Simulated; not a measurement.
**Run report: Si30C32B, geometry relaxation (part 1 of 2)**

The run: geometry relaxation of Si30C32B (defect cell, 63 atoms in the cell). Method and program: DFT, PBEsol, PAW, plane waves.

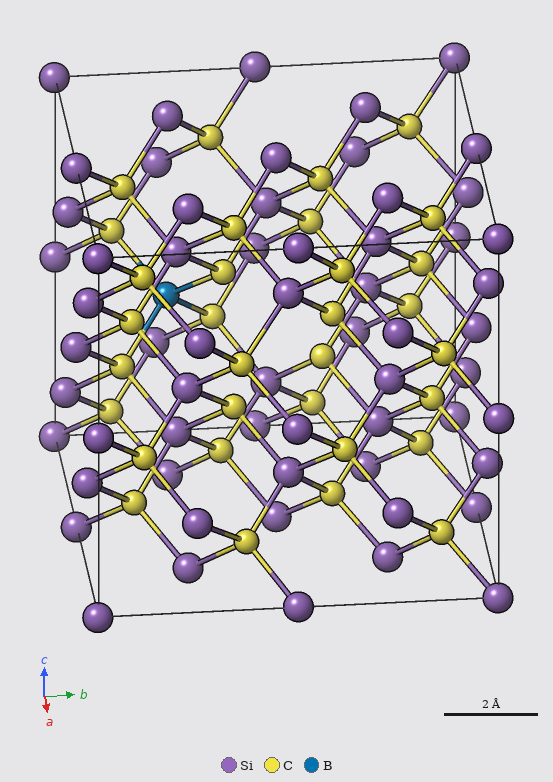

Figure 1. The starting structure (ball-and-stick view of the cell of the calculation, seen at an oblique angle). An atom can appear more than once, as a periodic image.

Input:
```yaml
crystal:
  lattice:
    - [8.713706, 0.000000, 0.000000]
    - [0.000000, 8.713706, 0.000000]
    - [0.000000, 0.000000, 8.713706]
  atoms:
    - { symbol: Si, position: [0.997579, 0.997928, 0.997533] }
    - { symbol: Si, position: [0.999257, 0.999637, 0.498288] }
    - { symbol: Si, position: [0.001115, 0.498838, 0.001727] }
    - { symbol: Si, position: [0.004293, 0.495954, 0.498302] }
    - { symbol: Si, position: [0.500377, 0.998070, 0.998698] }
    - { symbol: Si, position: [0.501302, 0.997108, 0.500160] }
    - { symbol: Si, position: [0.496603, 0.498161, 0.998515] }
    - { symbol: Si, position: [0.248861, 0.253108, 0.002958] }
    - { symbol: Si, position: [0.245531, 0.748289, 0.997886] }
    - { symbol: Si, position: [0.249094, 0.749482, 0.497401] }
    - { symbol: Si, position: [0.755222, 0.249931, 0.999882] }
    - { symbol: Si, position: [0.751318, 0.247842, 0.499720] }
    - { symbol: Si, position: [0.749401, 0.749348, 0.000086] }
    - { symbol: Si, position: [0.747232, 0.754674, 0.494024] }
    - { symbol: Si, position: [0.250506, 0.997824, 0.247845] }
    - { symbol: Si, position: [0.248274, 0.004947, 0.748536] }
    - { symbol: Si, position: [0.246369, 0.499950, 0.247102] }
    - { symbol: Si, position: [0.247977, 0.499839, 0.747164] }
    - { symbol: Si, position: [0.750083, 0.998307, 0.247770] }
    - { symbol: Si, position: [0.750027, 0.001101, 0.748845] }
    - { symbol: Si, position: [0.748340, 0.501558, 0.249132] }
    - { symbol: Si, position: [0.747936, 0.501231, 0.747723] }
    - { symbol: Si, position: [0.001063, 0.246716, 0.247986] }
    - { symbol: Si, position: [0.000950, 0.252754, 0.749129] }
    - { symbol: Si, position: [0.999070, 0.747988, 0.248576] }
    - { symbol: Si, position: [0.997760, 0.748219, 0.749731] }
    - { symbol: Si, position: [0.498468, 0.247496, 0.249489] }
    - { symbol: Si, position: [0.497091, 0.247329, 0.750218] }
    - { symbol: Si, position: [0.499417, 0.751896, 0.251325] }
    - { symbol: Si, position: [0.498460, 0.747552, 0.752115] }
    - { symbol: C, position: [0.125223, 0.124547, 0.125074] }
    - { symbol: C, position: [0.127399, 0.126866, 0.629209], spin: 0.125 }
    - { symbol: C, position: [0.127292, 0.629326, 0.122928] }
    - { symbol: C, position: [0.121834, 0.624153, 0.625126] }
    - { symbol: C, position: [0.627533, 0.128756, 0.123956] }
    - { symbol: C, position: [0.623358, 0.123452, 0.625653] }
    - { symbol: C, position: [0.627342, 0.624320, 0.122544] }
    - { symbol: C, position: [0.626076, 0.625415, 0.622350], spin: 0.125 }
    - { symbol: C, position: [0.376290, 0.372677, 0.129589] }
    - { symbol: C, position: [0.372261, 0.379164, 0.623847], spin: 0.125 }
    - { symbol: C, position: [0.372334, 0.872975, 0.121122] }
    - { symbol: C, position: [0.377445, 0.874415, 0.623014] }
    - { symbol: C, position: [0.876267, 0.382581, 0.127274] }
    - { symbol: C, position: [0.874185, 0.371092, 0.621003] }
    - { symbol: C, position: [0.875547, 0.870509, 0.126201] }
    - { symbol: C, position: [0.872735, 0.876715, 0.622506] }
    - { symbol: C, position: [0.376110, 0.126370, 0.376484], spin: 0.125 }
    - { symbol: C, position: [0.377073, 0.127278, 0.876593] }
    - { symbol: C, position: [0.371495, 0.627394, 0.375568], spin: 0.125 }
    - { symbol: C, position: [0.377258, 0.621409, 0.873265] }
    - { symbol: C, position: [0.879932, 0.126787, 0.377151] }
    - { symbol: C, position: [0.875177, 0.122867, 0.876695] }
    - { symbol: C, position: [0.879618, 0.628214, 0.372581] }
    - { symbol: C, position: [0.877124, 0.621347, 0.869928] }
    - { symbol: C, position: [0.122913, 0.379692, 0.374773], spin: 0.125 }
    - { symbol: C, position: [0.128813, 0.373607, 0.876917] }
    - { symbol: C, position: [0.125053, 0.872306, 0.377549] }
    - { symbol: C, position: [0.120855, 0.871764, 0.875630] }
    - { symbol: C, position: [0.625984, 0.378184, 0.376990], spin: 0.125 }
    - { symbol: C, position: [0.623769, 0.378616, 0.874130] }
    - { symbol: C, position: [0.622263, 0.874349, 0.371803] }
    - { symbol: C, position: [0.623073, 0.876084, 0.873715] }
    - { symbol: B, position: [0.246598, 0.250445, 0.503381], spin: 0.125 }
  symmetry: { detect: false }
kpoints:
  mp_grid: { grid: [1, 1, 1], shift: [0.25, 0.25, 0.25] }
hamiltonian:
  xc: pbesol
magnetization:
  spin_polarized: true
scf:
  occupations: { method: fermi_dirac, width: 0.01 }
relax:
  f_tol: 0.03
  max_steps: 80
  escape_saddle: false
  adjacent_minimum: "off"
output:
  forces: true
  eigenvalues: true
  populations: true
```

Run on 1 × NVIDIA H100 80GB HBM3, 4 threads of AMD EPYC, 45 GiB of memory available, shared host.

Run as:
```bash
dft run in.yaml --threads 4 --pin off --max-ram 42750MiB --runs-dir r --events-out ev --progress --plain --backend cuda --devices 0, --max-vram 37GiB
```

Log:
```
Pseudopotentials: kind: paw
Functional definition: PBEsol
  exchange = pbesol_x
  correlation = pbesol_c
Crystal: 63 atoms, lattice volume = 661.620 Å³
Basis set: ecut = 420 eV, 13037 PW (Γ), exchange–correlation on 120×120×120 points (8 copies of the dense FFT grid, shifted against one another)
Bands: 189, of which v1, the nominal top of the filled ones, is band 126 counted from 1 (125 counted from 0)
Symmetry: 1 space group operations
k-points: 1
Non-local potential: Si, projectors of the file, l = 0: 2, l = 1: 2, l = 2: 2
Non-local potential: C, projectors of the file, l = 0: 2, l = 1: 2, l = 2: 1
Non-local potential: B, projectors of the file, l = 0: 2, l = 1: 2, l = 2: 1
PAW form: soft (Blöchl's): semilocal exchange-correlation on the pseudo side does not see the compensation charge
PAW frozen core: Si, regenerated for the run's functional, and the local potential with it (the file was generated under x = pbe(κ = 0.804, μ = 0.2195149727645171), c = pbe(β = 0.06672455060314922))
PAW frozen core: C, regenerated for the run's functional, and the local potential with it (the file was generated under x = pbe(κ = 0.804, μ = 0.2195149727645171), c = pbe(β = 0.06672455060314922))
PAW frozen core: B, regenerated for the run's functional, and the local potential with it (the file was generated under x = pbe(κ = 0.804, μ = 0.2195149727645171), c = pbe(β = 0.06672455060314922))
PAW one-centre angular grid: Si, 110 points (default); XC on 64 Gauss nodes
PAW one-centre angular grid: C, 110 points (default); XC on 64 Gauss nodes
PAW one-centre angular grid: B, 110 points (default); XC on 64 Gauss nodes
Initial density: superposition of atomic densities (chi_scale 0.1, normalization cell)
Starting moments: Σ|m| = 1 μB on 8 of 63 sites
Initial wavefunctions: pseudopotential atomic-orbital guess
Functional: x = pbesol(κ = 0.804, μ = 0.12345679012345678), c = pbesol(β = 0.046)
SCF iter   1: F=—  HF=-26745.413809 eV  |F-HF|=—  |Δ(HF+E_count)|=         —  Δρ=7.18e-2 (↑7.14e-2 ↓7.18e-2)  dr2=1.63e2  dr2_m=1.83e-1  M=0.996 μB ∫|m|=1.103 μB  β_m=0.30  ethr=3.10e-3  ⟨swp⟩=6.0  Hψ=1678  notcnv=0  defer=47
preconditioner: auto → Resta (q_TF=auto, 2.321 Å⁻¹)  ε∞=4.3  [insulator: Δε(μ)=0.122 eV  Ē_g=12.514 eV  σ=0.010 eV  W_gap=1.00  n_scr=146 (ndim 8)  ℏωp=22.9 eV  f_vac=0.000  D(μ)=0.45/eV (n_scr^D=0)  ε∞_Penn≈4.3]
spin=Collinear: Resta preconditioning applied to the charge; magnetization (m = ρ↑ − ρ↓) channel mixes plain (no charge-response kernel on spin).
SCF iter   2: F=—  HF=-26710.642268 eV  |F-HF|=—  |Δ(HF+E_count)|=    3.48e1  Δρ=4.03e-2 (↑3.99e-2 ↓4.03e-2)  dr2=4.96e1  dr2_m=9.04e-2  M=1.000 μB ∫|m|=1.090 μB  β_m=0.30  ethr=3.10e-3  ⟨swp⟩=2.5  Hψ=698  notcnv=0  defer=116
SCF iter   3: F=—  HF=-26696.518551 eV  |F-HF|=—  |Δ(HF+E_count)|=    1.41e1  Δρ=1.51e-2 (↑1.51e-2 ↓1.46e-2)  dr2=4.39e0  dr2_m=5.79e-2  M=1.000 μB ∫|m|=1.114 μB  β_m=0.30  ethr=3.10e-3  ⟨swp⟩=3.0  Hψ=534  notcnv=0  defer=116
SCF iter   4: F=—  HF=-26695.977244 eV  |F-HF|=—  |Δ(HF+E_count)|=   5.41e-1  Δρ=1.07e-2 (↑1.07e-2 ↓1.05e-2)  dr2=1.69e0  dr2_m=4.88e-2  M=1.000 μB ∫|m|=1.144 μB  β_m=0.30  ethr=1.75e-3  ⟨swp⟩=2.0  Hψ=441  notcnv=0  defer=116
SCF iter   5: F=—  HF=-26695.674805 eV  |F-HF|=—  |Δ(HF+E_count)|=   3.02e-1  Δρ=4.05e-3 (↑4.05e-3 ↓3.94e-3)  dr2=3.46e-1  dr2_m=2.79e-2  M=1.000 μB ∫|m|=1.152 μB  β_m=0.30  ethr=6.75e-4  ⟨swp⟩=3.0  Hψ=478  notcnv=0  defer=116
SCF iter   6: F=—  HF=-26695.663468 eV  |F-HF|=—  |Δ(HF+E_count)|=   1.13e-2  Δρ=2.09e-3 (↑2.03e-3 ↓2.09e-3)  dr2=3.43e-2  dr2_m=1.70e-2  M=1.000 μB ∫|m|=1.157 μB  β_m=0.30  ethr=1.38e-4  ⟨swp⟩=2.0  Hψ=268  notcnv=0  defer=116
SCF iter   7: F=—  HF=-26695.676137 eV  |F-HF|=—  |Δ(HF+E_count)|=   1.27e-2  Δρ=1.49e-3 (↑1.49e-3 ↓1.46e-3)  dr2=6.75e-3  dr2_m=1.06e-2  M=1.000 μB ∫|m|=1.164 μB  β_m=0.30  ethr=1.37e-5  ⟨swp⟩=2.0  Hψ=455  notcnv=0  defer=116
SCF iter   8: F=—  HF=-26695.683876 eV  |F-HF|=—  |Δ(HF+E_count)|=   7.74e-3  Δρ=1.15e-3 (↑1.15e-3 ↓1.08e-3)  dr2=2.18e-3  dr2_m=6.57e-3  M=1.000 μB ∫|m|=1.168 μB  β_m=0.30  ethr=2.69e-6  ⟨swp⟩=2.5  Hψ=513  notcnv=0  defer=116
Mixer restart at iter 8: flushing history
spin-set hold released at iteration 8 (site moments contracting): the magnetisation degrees of freedom join the quasi-Newton model from the next iteration; the mixer history was flushed
SCF iter   9: F=—  HF=-26695.688073 eV  |F-HF|=—  |Δ(HF+E_count)|=   4.20e-3  Δρ=8.84e-4 (↑8.84e-4 ↓8.47e-4)  dr2=1.28e-3  dr2_m=4.01e-3  M=1.000 μB ∫|m|=1.171 μB  β_m=0.65  ethr=8.70e-7  ⟨swp⟩=2.5  Hψ=461  notcnv=0  defer=116
SCF iter  10: F=—  HF=-26695.694970 eV  |F-HF|=—  |Δ(HF+E_count)|=   6.90e-3  Δρ=1.49e-4 (↑1.20e-4 ↓1.49e-4)  dr2=6.13e-4  dr2_m=4.34e-5  M=1.000 μB ∫|m|=1.184 μB  β_m=0.63  ethr=5.10e-7  ⟨swp⟩=3.0  Hψ=623  notcnv=0  defer=116
SCF iter  11: F=—  HF=-26695.694966 eV  |F-HF|=—  |Δ(HF+E_count)|=   3.98e-6  Δρ=1.13e-4 (↑1.13e-4 ↓5.25e-5)  dr2=1.91e-4  dr2_m=2.55e-5  M=1.000 μB ∫|m|=1.183 μB  β_m=0.67  ethr=2.44e-7  ⟨swp⟩=2.0  Hψ=453  notcnv=0  defer=116
SCF iter  12: F=—  HF=-26695.694976 eV  |F-HF|=—  |Δ(HF+E_count)|=   1.06e-5  Δρ=5.81e-5 (↑5.81e-5 ↓3.20e-5)  dr2=3.88e-5  dr2_m=9.73e-6  M=1.000 μB ∫|m|=1.181 μB  β_m=0.76  ethr=7.62e-8  ⟨swp⟩=2.0  Hψ=392  notcnv=0  defer=116
SCF iter  13: F=—  HF=-26695.694989 eV  |F-HF|=—  |Δ(HF+E_count)|=   1.24e-5  Δρ=3.82e-5 (↑3.82e-5 ↓2.69e-5)  dr2=2.01e-5  dr2_m=4.50e-6  M=1.000 μB ∫|m|=1.180 μB  β_m=0.76  ethr=8.96e-9  ⟨swp⟩=17.0  Hψ=2283  notcnv=0
SCF iter  14: F=—  HF=-26695.694994 eV  |F-HF|=—  |Δ(HF+E_count)|=   5.37e-6  Δρ=2.47e-5 (↑2.47e-5 ↓1.59e-5)  dr2=3.33e-6  dr2_m=2.24e-6  M=1.000 μB ∫|m|=1.180 μB  β_m=0.88  ethr=8.01e-9  ⟨swp⟩=5.0  Hψ=1308  notcnv=0
SCF iter  15: F=—  HF=-26695.694999 eV  |F-HF|=—  |Δ(HF+E_count)|=   5.50e-6  Δρ=2.05e-5 (↑2.05e-5 ↓1.29e-5)  dr2=4.46e-6  dr2_m=1.31e-6  M=1.000 μB ∫|m|=1.179 μB  β_m=0.94  ethr=1.33e-9  ⟨swp⟩=5.0  Hψ=1160  notcnv=0
SCF iter  16: F=—  HF=-26695.695003 eV  |F-HF|=—  |Δ(HF+E_count)|=   3.71e-6  Δρ=1.51e-5 (↑1.51e-5 ↓8.07e-6)  dr2=2.71e-6  dr2_m=5.93e-7  M=1.000 μB ∫|m|=1.179 μB  β_m=0.92  ethr=1.33e-9  ⟨swp⟩=5.0  Hψ=1240  notcnv=0
SCF iter  17: F=-26695.695005 eV  HF=-26695.695005 eV  |F-HF|=6.54e-8  |Δ(HF+E_count)|=   2.09e-6  Δρ=5.92e-6 (↑5.92e-6 ↓5.08e-6)  dr2=2.74e-7  dr2_m=1.46e-7  M=1.000 μB ∫|m|=1.180 μB  ethr=1.08e-9  ⟨swp⟩=5.0  Hψ=1239  notcnv=0
SCF 1 converged in 17 iterations: F = -26695.695005 eV  dr2 = 2.74e-7
  greatest PAW one-centre occupation: 0.681 electrons in one spin orbital (limit 2), on the C atom at site 37 (counted from 0), in its partial waves of l = 0
relax step   1: F+E_penalty+E_count = -26695.69500520 eV  Δ(F+E_penalty+E_count) = +0.000e0 eV  max|allowed force component| = 3.237e0 eV/Å  Δτ_max = 0.0000 Å  (17 SCF iters, dr2 threshold 2.25e-5 eV, accepted)
Initial density: handed on by an earlier stage of this run
Starting moments: Σ|m| = 1 μB on 8 of 63 sites; this step starts from the density that it was given
Initial wavefunctions: those handed on with the density
iter 1 solved again at ethr=3.52e-4 eV; its pass at ethr=3.10e-3 eV (dr2=8.83e-1 eV) is discarded
preconditioner: auto → Resta (q_TF=auto, 2.321 Å⁻¹)  ε∞=4.8  [insulator: Δε(μ)=0.569 eV  Ē_g=11.689 eV  σ=0.010 eV  W_gap=1.00  n_scr=146 (ndim 8)  ℏωp=22.9 eV  f_vac=0.000  D(μ)=0.00/eV (n_scr^D=0)  ε∞_Penn≈4.8]
spin=Collinear: Resta preconditioning applied to the charge; magnetization (m = ρ↑ − ρ↓) channel mixes plain (no charge-response kernel on spin).
relax step   2: F+E_penalty+E_count = -26697.76892084 eV  Δ(F+E_penalty+E_count) = -2.074e0 eV  max|allowed force component| = 1.835e0 eV/Å  Δτ_max = 0.1949 Å  (10 SCF iters, dr2 threshold 1.00e-4 eV, accepted)
preconditioner: auto → Resta (q_TF=auto, 2.321 Å⁻¹)  ε∞=4.8  [insulator: Δε(μ)=0.699 eV  Ē_g=11.721 eV  σ=0.010 eV  W_gap=1.00  n_scr=146 (ndim 8)  ℏωp=22.9 eV  f_vac=0.000  D(μ)=0.00/eV (n_scr^D=0)  ε∞_Penn≈4.8]
spin=Collinear: Resta preconditioning applied to the charge; magnetization (m = ρ↑ − ρ↓) channel mixes plain (no charge-response kernel on spin).
relax step   3: F+E_penalty+E_count = -26698.53216530 eV  Δ(F+E_penalty+E_count) = -7.632e-1 eV  max|allowed force component| = 6.031e-1 eV/Å  Δτ_max = 0.2000 Å  (10 SCF iters, dr2 threshold 1.00e-4 eV, accepted)
preconditioner: auto → Resta (q_TF=auto, 2.321 Å⁻¹)  ε∞=4.8  [insulator: Δε(μ)=0.769 eV  Ē_g=11.701 eV  σ=0.010 eV  W_gap=1.00  n_scr=146 (ndim 8)  ℏωp=22.9 eV  f_vac=0.000  D(μ)=0.00/eV (n_scr^D=0)  ε∞_Penn≈4.8]
spin=Collinear: Resta preconditioning applied to the charge; magnetization (m = ρ↑ − ρ↓) channel mixes plain (no charge-response kernel on spin).
relax step   4: F+E_penalty+E_count = -26698.61143780 eV  Δ(F+E_penalty+E_count) = -7.927e-2 eV  max|allowed force component| = 1.587e-1 eV/Å  Δτ_max = 0.0516 Å  (8 SCF iters, dr2 threshold 3.93e-5 eV, accepted)
preconditioner: auto → Resta (q_TF=auto, 2.321 Å⁻¹)  ε∞=4.8  [insulator: Δε(μ)=0.769 eV  Ē_g=11.700 eV  σ=0.010 eV  W_gap=1.00  n_scr=146 (ndim 8)  ℏωp=22.9 eV  f_vac=0.000  D(μ)=0.00/eV (n_scr^D=0)  ε∞_Penn≈4.8]
spin=Collinear: Resta preconditioning applied to the charge; magnetization (m = ρ↑ − ρ↓) channel mixes plain (no charge-response kernel on spin).
iter 8 did not close the SCF: its close was put off for a magnetic moment that had not settled (scf_convergence_deferred on its scf_iter line)
SCF iter   8: F=-26698.617176 eV  HF=-26698.617176 eV  |F-HF|=1.26e-8  |Δ(HF+E_count)|=   6.74e-8  Δρ=2.29e-6 (↑2.29e-6 ↓1.84e-6)  dr2=2.25e-8  dr2_m=2.29e-8  M=1.000 μB ∫|m|=1.104 μB  β_m=0.83  ethr=5.54e-11  ⟨swp⟩=1.0  Hψ=852  notcnv=0
SCF iter   9: F=-26698.617176 eV  HF=-26698.617176 eV  |F-HF|=3.17e-9  |Δ(HF+E_count)|=   5.82e-8  Δρ=1.57e-6 (↑1.57e-6 ↓1.47e-6)  dr2=1.23e-8  dr2_m=1.25e-8  M=1.000 μB ∫|m|=1.104 μB  ethr=8.95e-12  ⟨swp⟩=1.0  Hψ=901  notcnv=0
SCF 5 converged in 9 iterations: F = -26698.617176 eV  dr2 = 1.23e-8
  greatest PAW one-centre occupation: 0.675 electrons in one spin orbital (limit 2), on the C atom at site 37 (counted from 0), in its partial waves of l = 0
relax step   5: F+E_penalty+E_count = -26698.61717591 eV  Δ(F+E_penalty+E_count) = -5.738e-3 eV  max|allowed force component| = 8.655e-2 eV/Å  Δτ_max = 0.0141 Å  (9 SCF iters, dr2 threshold 1.74e-6 eV, accepted)
SCF iter   1: F=—  HF=-26698.619968 eV  |F-HF|=—  |Δ(HF+E_count)|=         —  Δρ=3.09e-4 (↑2.95e-4 ↓3.09e-4)  dr2=2.73e-3  dr2_m=9.67e-6  M=1.000 μB ∫|m|=1.104 μB  β_m=0.30  ethr=1.01e-5  ⟨swp⟩=3.0  Hψ=678  notcnv=0  defer=116
preconditioner: auto → Resta (q_TF=auto, 2.321 Å⁻¹)  ε∞=4.8  [insulator: Δε(μ)=0.768 eV  Ē_g=11.700 eV  σ=0.010 eV  W_gap=1.00  n_scr=146 (ndim 8)  ℏωp=22.9 eV  f_vac=0.000  D(μ)=0.00/eV (n_scr^D=0)  ε∞_Penn≈4.8]
spin=Collinear: Resta preconditioning applied to the charge; magnetization (m = ρ↑ − ρ↓) channel mixes plain (no charge-response kernel on spin).
SCF iter   2: F=—  HF=-26698.619527 eV  |F-HF|=—  |Δ(HF+E_count)|=   4.41e-4  Δρ=1.90e-4 (↑1.78e-4 ↓1.90e-4)  dr2=7.60e-4  dr2_m=5.14e-6  M=1.000 μB ∫|m|=1.104 μB  β_m=0.46  ethr=1.09e-6  ⟨swp⟩=1.0  Hψ=436  notcnv=0  defer=116
SCF iter   3: F=—  HF=-26698.618260 eV  |F-HF|=—  |Δ(HF+E_count)|=   1.27e-3  Δρ=6.57e-5 (↑6.09e-5 ↓6.57e-5)  dr2=8.26e-5  dr2_m=8.25e-7  M=1.000 μB ∫|m|=1.104 μB  β_m=0.53  ethr=3.03e-7  ⟨swp⟩=2.0  Hψ=454  notcnv=0  defer=116
SCF iter   4: F=—  HF=-26698.618451 eV  |F-HF|=—  |Δ(HF+E_count)|=   1.91e-4  Δρ=1.60e-5 (↑1.60e-5 ↓1.55e-5)  dr2=5.70e-6  dr2_m=8.42e-8  M=1.000 μB ∫|m|=1.104 μB  β_m=0.55  ethr=3.29e-8  ⟨swp⟩=2.0  Hψ=457  notcnv=0  defer=116
SCF iter   5: F=—  HF=-26698.618451 eV  |F-HF|=—  |Δ(HF+E_count)|=   3.50e-7  Δρ=6.04e-6 (↑6.04e-6 ↓5.74e-6)  dr2=6.39e-7  dr2_m=2.21e-8  M=1.000 μB ∫|m|=1.104 μB  β_m=0.69  ethr=2.27e-9  ⟨swp⟩=2.0  Hψ=418  notcnv=0  defer=116
SCF iter   6: F=—  HF=-26698.618451 eV  |F-HF|=—  |Δ(HF+E_count)|=   8.59e-8  Δρ=3.61e-6 (↑2.54e-6 ↓3.61e-6)  dr2=5.08e-7  dr2_m=4.65e-9  M=1.000 μB ∫|m|=1.104 μB  β_m=0.58  ethr=3.98e-11  ⟨swp⟩=11.0  Hψ=1915  notcnv=0
iter 7 did not close the SCF: its close was put off for a magnetic moment that had not settled (scf_convergence_deferred on its scf_iter line)
SCF iter   7: F=-26698.618451 eV  HF=-26698.618451 eV  |F-HF|=1.68e-8  |Δ(HF+E_count)|=   3.83e-8  Δρ=1.64e-6 (↑1.64e-6 ↓8.10e-7)  dr2=3.70e-8  dr2_m=4.73e-9  M=1.000 μB ∫|m|=1.104 μB  β_m=0.62  ethr=3.98e-11  ⟨swp⟩=2.5  Hψ=1019  notcnv=0
iter 8 did not close the SCF: its close was put off for a magnetic moment that had not settled (scf_convergence_deferred on its scf_iter line)
SCF iter   8: F=-26698.618451 eV  HF=-26698.618451 eV  |F-HF|=2.03e-9  |Δ(HF+E_count)|=   5.92e-9  Δρ=7.88e-7 (↑7.17e-7 ↓7.88e-7)  dr2=3.76e-9  dr2_m=2.80e-9  M=1.000 μB ∫|m|=1.104 μB  β_m=0.77  ethr=1.47e-11  ⟨swp⟩=1.0  Hψ=851  notcnv=0
iter 9 did not close the SCF: its close was put off for a magnetic moment that had not settled (scf_convergence_deferred on its scf_iter line)
SCF iter   9: F=-26698.618451 eV  HF=-26698.618451 eV  |F-HF|=8.66e-10  |Δ(HF+E_count)|=   6.92e-9  Δρ=5.90e-7 (↑5.90e-7 ↓4.72e-7)  dr2=1.10e-9  dr2_m=1.58e-9  M=1.000 μB ∫|m|=1.104 μB  β_m=0.89  ethr=1.50e-12  ⟨swp⟩=1.0  Hψ=898  notcnv=0
SCF iter  10: F=-26698.618451 eV  HF=-26698.618451 eV  |F-HF|=4.37e-10  |Δ(HF+E_count)|=   4.27e-9  Δρ=3.97e-7 (↑3.97e-7 ↓3.46e-7)  dr2=5.01e-10  dr2_m=7.61e-10  M=1.000 μB ∫|m|=1.104 μB  ethr=1.00e-12  ⟨swp⟩=1.0  Hψ=901  notcnv=0
SCF 6 converged in 10 iterations: F = -26698.618451 eV  dr2 = 5.01e-10
relax step   6: F+E_penalty+E_count = -26698.61845062 eV  Δ(F+E_penalty+E_count) = -1.275e-3 eV  max|allowed force component| = 2.197e-2 eV/Å  Δτ_max = 0.0085 Å  (10 SCF iters, accepted)
```

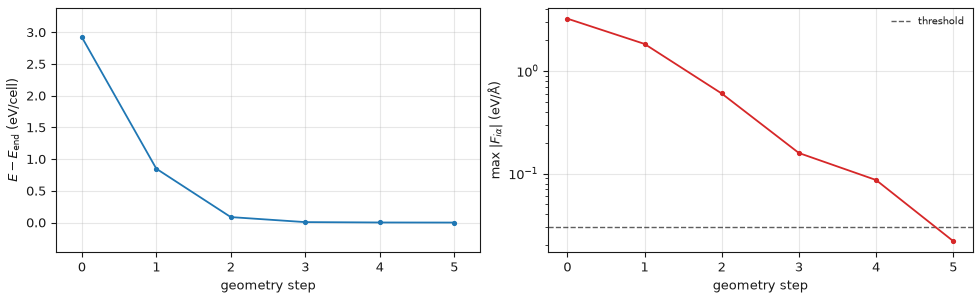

Figure 2. Progress of the relaxation, step by step (the first geometry is step 0 here and step 1 in the log).

The PBEsol relaxation behind this (63 atoms in its input) needed 8.3 s of wall time on one NVIDIA H100 GPU, with 4 threads of AMD EPYC 7R13. The machine was shared with other jobs. The program was a development build.
